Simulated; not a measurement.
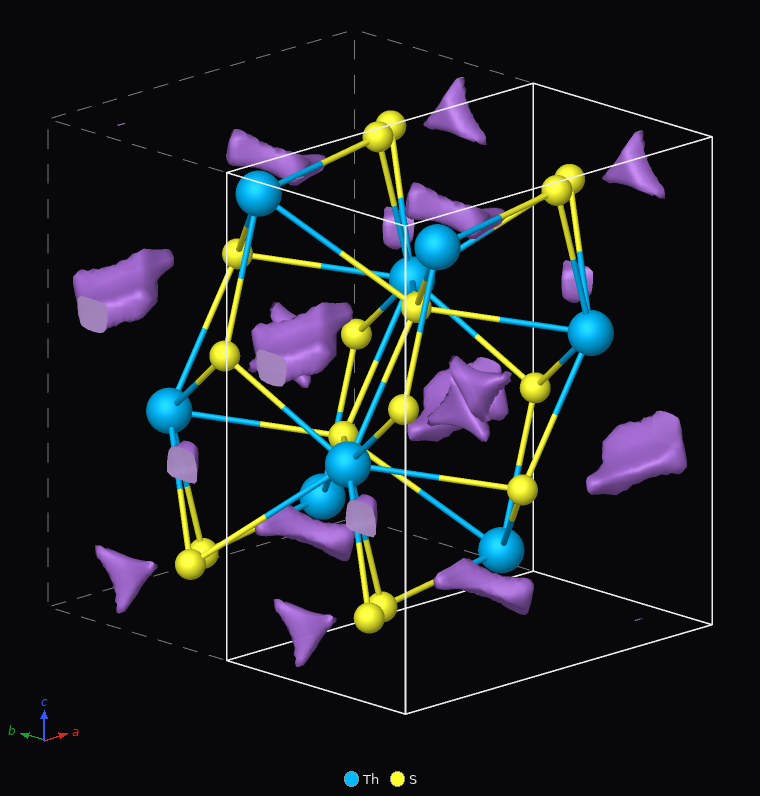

The purple surface encloses the points that the centre of a probe sphere of radius 0.50 Å can occupy in ThS2 (Pnma), computed on a grid of about 0.15 Å (1×2×1 cells shown, view from a free direction; pale faces close the region where the box cuts it).

Atoms are hard spheres with covalent radii (Cordero): Th 2.06 Å, S 1.05 Å.

Origin of the cell: the geometry relaxed at fixed volume with DFT r2SCAN, scalar-relativistic, plane waves, PAW.

```
Th S
1.0
     7.29343    0.00000    0.00000
     0.00000    4.31267    0.00000
     0.00000    0.00000    8.65192
Th S
4 8
Cartesian
  5.4709 1.0782 5.3321
  1.8241 1.0782 7.6457
  1.8226 3.2345 3.3198
  5.4693 3.2345 1.0062
  4.6638 1.0782 8.0352
  1.0171 1.0782 4.9426
  2.6296 3.2345 0.6167
  6.2764 3.2345 3.7093
  3.8455 1.0782 2.9020
  0.1988 1.0782 1.4240
  3.4479 3.2345 5.7499
  7.0946 3.2345 7.2280
```

**Do these regions connect?**

They are isolated pockets that do not connect across cells.

**What share of the cell can the probe's centre reach?**

About 1.8 % of the volume (5 Å³ of 272.1 Å³).

**Give the largest included and the largest free sphere.**

The largest sphere that fits anywhere has a diameter of 1.50 Å; the largest that can travel through the crystal, about 0.8 Å.

**How does the connectivity change as the probe shrinks?**

Below a radius of about 0.41 Å the space forms one-dimensional channels along [010]. Below a radius of about 0.36 Å the space forms a two-dimensional network in layers parallel to (001). Below a radius of about 0.32 Å the space forms a three-dimensional network. These are grid estimates, good to about 0.05 Å.

The r2SCAN fixed-volume relaxation behind this (12 atoms in its input) took 38 s (wall time) on 8 threads (processor not recorded). The program was a development build.
